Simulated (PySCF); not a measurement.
# From one method to the next for BiH (triplet), part 2 of 2

PySCF 2.14.0; each run moves one setting of the base script, with the edits that it forces. The steps go on from the part before.

**7. B3lyp5 (UKS)**

Variant 5 changes functional: none (Hartree–Fock) → b3lyp5; SCF type: UHF → UKS; step after the SCF: mp2 → analyze.

Input file input.py:

```python
from pyscf import gto, dft

mol = gto.M(
    atom='Bi 0 0 0; H 0 0 1.602',
    basis='x2c-svpall',
    charge=0,
    spin=2,
    verbose=3,
)
mf = dft.UKS(mol, xc='b3lyp5')
mf = mf.sfx2c1e()
mf.kernel()
mf.analyze()
print('orbital energies (hartree):', [e[max(0, n-3):n+3].round(4) for e, n in zip(mf.mo_energy, mol.nelec)])
```

On the command line:

```console
> OMP_NUM_THREADS=1 python input.py
```

The log of the run:

```text
converged SCF energy = -21539.2920734743  <S^2> = 2.0025746  2S+1 = 3.0017159
**** MO energy ****
                             alpha | beta                alpha | beta
MO #1   energy= -3325.21854050565  | -3325.21739896804  occ= 1 | 1
MO #2   energy= -598.508604964706  | -598.508181295447  occ= 1 | 1
MO #3   energy= -514.63157728273   | -514.630506011405  occ= 1 | 1
MO #4   energy= -514.631577282716  | -514.630415858654  occ= 1 | 1
MO #5   energy= -514.630826746093  | -514.63041585864   occ= 1 | 1
MO #6   energy= -144.994901303909  | -144.994107252939  occ= 1 | 1
MO #7   energy= -120.84813194708   | -120.84680007027   occ= 1 | 1
MO #8   energy= -120.848131947079  | -120.846800070268  occ= 1 | 1
MO #9   energy= -120.84681380711   | -120.846439185394  occ= 1 | 1
MO #10  energy= -95.3299385921838  | -95.3290144932057  occ= 1 | 1
MO #11  energy= -95.3299385921008  | -95.3290144931273  occ= 1 | 1
MO #12  energy= -95.3291059373144  | -95.3285801292833  occ= 1 | 1
MO #13  energy= -95.3291059372962  | -95.328580129265   occ= 1 | 1
MO #14  energy= -95.3288896759308  | -95.3285074471501  occ= 1 | 1
MO #15  energy= -33.5261149734387  | -33.5246064995943  occ= 1 | 1
MO #16  energy= -25.5436598273951  | -25.5414449468672  occ= 1 | 1
MO #17  energy= -25.5436598273661  | -25.5414449468377  occ= 1 | 1
MO #18  energy= -25.5412908464172  | -25.5406781490306  occ= 1 | 1
MO #19  energy= -16.0522576453066  | -16.0503972536397  occ= 1 | 1
MO #20  energy= -16.0522576428864  | -16.0503972512138  occ= 1 | 1
MO #21  energy= -16.0506196319217  | -16.0495337865186  occ= 1 | 1
MO #22  energy= -16.0506196318261  | -16.0495337864224  occ= 1 | 1
MO #23  energy= -16.050215996369   | -16.0493980434744  occ= 1 | 1
MO #24  energy= -5.93246007579659  | -5.92818287882535  occ= 1 | 1
MO #25  energy= -5.74801501437025  | -5.74605343545672  occ= 1 | 1
MO #26  energy= -5.74801501434836  | -5.74605343543482  occ= 1 | 1
MO #27  energy= -5.74671503044842  | -5.74534990054454  occ= 1 | 1
MO #28  energy= -5.74671502124123  | -5.74534988979096  occ= 1 | 1
MO #29  energy= -5.74596817321716  | -5.74496442015195  occ= 1 | 1
MO #30  energy= -5.74596817318682  | -5.74496442012125  occ= 1 | 1
MO #31  energy= -5.74573082737025  | -5.74485008881395  occ= 1 | 1
MO #32  energy= -3.66076824356346  | -3.65556889951475  occ= 1 | 1
MO #33  energy= -3.66076824352662  | -3.65518174075723  occ= 1 | 1
MO #34  energy= -3.65686835444865  | -3.65518174071934  occ= 1 | 1
MO #35  energy= -1.04472113628371  | -1.04023452512437  occ= 1 | 1
MO #36  energy= -1.04065703121992  | -1.03077409305178  occ= 1 | 1
MO #37  energy= -1.04065701978445  | -1.03077409275998  occ= 1 | 1
MO #38  energy= -1.03735248252277  | -1.02979564924212  occ= 1 | 1
MO #39  energy= -1.03735248223037  | -1.02979564032442  occ= 1 | 1
MO #40  energy= -0.608690857468534 | -0.564307956387494 occ= 1 | 1
MO #41  energy= -0.308885818258601 | -0.296375443731634 occ= 1 | 1
MO #42  energy= -0.205760880798026 | -0.106369564936962 occ= 1 | 0
MO #43  energy= -0.205760880767103 | -0.106369564907408 occ= 1 | 0
MO #44  energy= 0.0418732880521313 | 0.0533006213122813 occ= 0 | 0
MO #45  energy= 0.199232337677012  | 0.227283818677392  occ= 0 | 0
MO #46  energy= 0.323428373500127  | 0.330124767268526  occ= 0 | 0
MO #47  energy= 0.323428375226893  | 0.354720233659068  occ= 0 | 0
MO #48  energy= 0.323783509590436  | 0.354720235389617  occ= 0 | 0
MO #49  energy= 0.323783526432586  | 0.377701729823852  occ= 0 | 0
MO #50  energy= 0.326109820050245  | 0.377701803670003  occ= 0 | 0
MO #51  energy= 0.390627016683398  | 0.420404405001748  occ= 0 | 0
MO #52  energy= 0.390627016771935  | 0.42040440509128   occ= 0 | 0
MO #53  energy= 0.503136657129645  | 0.51300184868374   occ= 0 | 0
MO #54  energy= 0.65266859596043   | 0.668303224345167  occ= 0 | 0
MO #55  energy= 1.36344652922229   | 1.36821100556802   occ= 0 | 0
MO #56  energy= 1.36344652923779   | 1.3682110055863    occ= 0 | 0
MO #57  energy= 1.41259665472593   | 1.41640099260509   occ= 0 | 0
MO #58  energy= 1.61595955094664   | 1.62820621943223   occ= 0 | 0
MO #59  energy= 1.61595955096391   | 1.62820630223743   occ= 0 | 0
MO #60  energy= 1.61927391778288   | 1.62834764139009   occ= 0 | 0
MO #61  energy= 1.61927403756756   | 1.62834764140736   occ= 0 | 0
MO #62  energy= 1.78260945884832   | 1.78631013804718   occ= 0 | 0
MO #63  energy= 1.78260945889402   | 1.78631013809212   occ= 0 | 0
MO #64  energy= 2.28619986337585   | 2.28663640374619   occ= 0 | 0
MO #65  energy= 3.9073801527543    | 3.92264201702388   occ= 0 | 0
MO #66  energy= 3.90738015281485   | 3.9226420170846    occ= 0 | 0
MO #67  energy= 3.99639676170662   | 4.00317576387678   occ= 0 | 0

To work with the spin densities directly, `use mulliken_meta_spin()` only printing them here.

 ** Mulliken spin pop alpha/beta on meta-lowdin orthogonal AOs **
 ** Mulliken Spin Density (per atom)  **
spin density of  0 Bi =      2.03202
spin density of  1 H =     -0.03202
 ** Mulliken pop alpha/beta on meta-lowdin orthogonal AOs **
 ** Mulliken atomic charges   ( Nelec_alpha | Nelec_beta ) **
charge of  0Bi =      0.05552  (    42.48825     40.45623 )
charge of  1H =     -0.05552  (     0.51175      0.54377 )
Dipole moment(X, Y, Z, Debye):  0.00000,  0.00000, -0.17257
orbital energies (hartree): [array([-0.3089, -0.2058, -0.2058,  0.0419,  0.1992,  0.3234]), array([-1.0298, -0.5643, -0.2964, -0.1064, -0.1064,  0.0533])]
```

Run time: 7.9 s. Hardware: 1 thread of Arm Neoverse V1, shared host.

Result: E(SCF) = -21539.292073 Eh, ⟨S²⟩ = 2.003, μ = 0.17 D.

**8. MP2**

Variant 6 changes frozen orbitals: 34 → none.

Input file input.py:

```python
from pyscf import gto, scf, mp

mol = gto.M(
    atom='Bi 0 0 0; H 0 0 1.602',
    basis='x2c-svpall',
    charge=0,
    spin=2,
    verbose=3,
)
mf = scf.UHF(mol)
mf = mf.sfx2c1e()
mf.kernel()
mp.MP2(mf).kernel()
mf.dip_moment()
print('orbital energies (hartree):', [e[max(0, n-3):n+3].round(4) for e, n in zip(mf.mo_energy, mol.nelec)])
```

On the command line:

```console
> OMP_NUM_THREADS=1 python input.py
```

The log of the run:

```text
WARN: HOMO -0.145340407027074 >= LUMO -0.145340407055934

converged SCF energy = -21533.1859813336  <S^2> = 2.0139046  2S+1 = 3.0092554
E(UMP2) = -21533.5850920922  E_corr = -0.399110758650429
E(SCS-UMP2) = -21533.5388912561  E_corr = -0.352909922466443
Dipole moment(X, Y, Z, Debye):  0.00000,  0.00000, -0.09038
orbital energies (hartree): [array([-0.4198, -0.312 , -0.312 ,  0.1564,  0.337 ,  0.4586]), array([-1.2957, -0.6804, -0.3945,  0.0403,  0.0403,  0.1795])]
```

It took 4.8 s on 1 thread of Arm Neoverse V1, shared host.

Outcome: E(SCF) = -21533.185981 Eh (no change), E(MP2) − E(SCF) = -0.39911 Eh, ⟨S²⟩ = 2.014, μ = 0.09 D (of the SCF density).

**9. Comparison**

What follows sums up all 2 parts.

```
                run  E(SCF) (hartree)  from base (eV)  gap, α spin (eV)  SCF dipole (D)                           after the SCF
               base     -21533.185981               0             12.75            0.09  MP2 correlation -8.654 eV, core frozen
population analysis     -21533.185981          0.0000             12.75            0.09                                     n/a
          SCF alone     -21533.185981          0.0000             12.75            0.09                                     n/a
     stability test     -21533.185981          0.0000             12.75            0.09                                  stable
         bp86 (UKS)     -21541.824693  not comparable              5.40            0.15                                     n/a
       b3lyp5 (UKS)     -21539.292073  not comparable              6.74            0.17                                     n/a
                MP2     -21533.185981          0.0000             12.75            0.09              MP2 correlation -10.860 eV
```

Wall time on 1 thread of Arm Neoverse V1, shared host, start-up included: base 4.6 s; population analysis 4.5 s; SCF alone 4.2 s; stability test 7 s; bp86 (UKS) 7.6 s; b3lyp5 (UKS) 7.9 s; MP2 4.8 s.

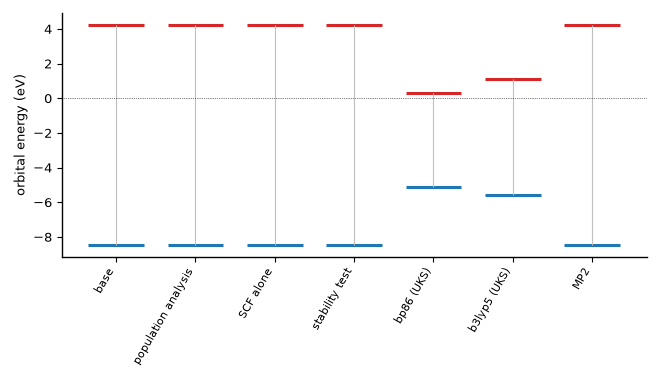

Highest filled (blue) and lowest empty (red) level of each run. Open-shell runs show the α spin alone.

What this shows: The α-spin gap between the frontier levels is 5.4 eV with bp86 (0 % exact exchange) and 6.7 eV with b3lyp5 (20 %): exact exchange opens it. A lower total energy from another functional means nothing by itself.
